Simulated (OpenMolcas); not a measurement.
## How methods differ on C2H7NSi (SMILES C=N[SiH2]C)

C2H7NSi has 11 atoms, charge 0, and is taken as a singlet. SMILES: `C=N[SiH2]C`. The coordinates come from a PBE0-D4/def2-TZVP relaxation. This is one conformer, not always the lowest.

```xyz
11

C    -0.7632    2.0272    0.3899
N    -0.7495    1.0016   -0.3364
Si   -0.3792   -0.6028    0.2474
C     1.0686   -1.2710   -0.7132
H    -0.9977    3.0090   -0.0395
H    -0.5503    2.0236    1.4719
H    -0.0751   -0.5816    1.7134
H    -1.5904   -1.4347    0.0234
H     0.8495   -1.2702   -1.7830
H     1.2928   -2.2960   -0.4079
H     1.9599   -0.6622   -0.5455
```

Quantity: the dipole moment, in D. The values are calculated.

| level | kind | program | value (D) | CPU time |
| --- | --- | --- | --- | --- |
| HF/6-31G* (spherical functions) | Hartree–Fock | OpenMolcas | 1.48 | 6.2 s |
| BLYP/6-31G* (spherical functions) | GGA | OpenMolcas | 1.08 | 36 s |
| TPSS/6-31G* (spherical functions) | meta-GGA | OpenMolcas | 1.13 | 48 s |
| r2SCAN/6-31G* (spherical functions) | meta-GGA | OpenMolcas | 1.16 | 44 s |
| B3LYP/6-31G* (spherical functions) | global hybrid | OpenMolcas | 1.16 | 34 s |
| BHLYP/6-31G* (spherical functions) | global hybrid | OpenMolcas | 1.28 | 33 s |
| PBE0/6-31G* (spherical functions) | global hybrid | OpenMolcas | 1.20 | 33 s |
| B3LYP/6-31G* (Cartesian functions) | global hybrid | OpenMolcas | 1.16 | 35 s |

The values span 1.08 to 1.48 D. Magnitudes only. CPU times are rough (shared hosts).

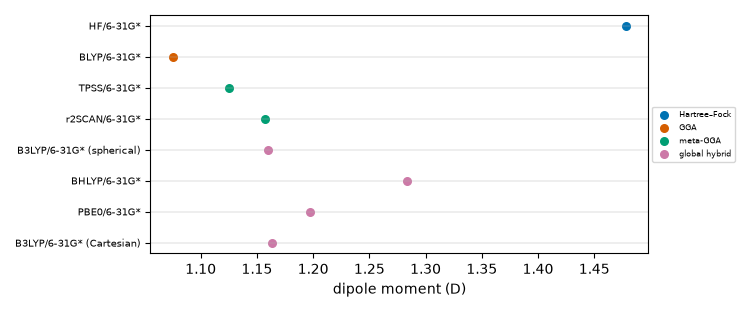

The values of the table, level by level.

Hardware for the timed runs behind this: one thread of Intel Xeon Platinum 8375C (Ice Lake). The machines were shared with other jobs.
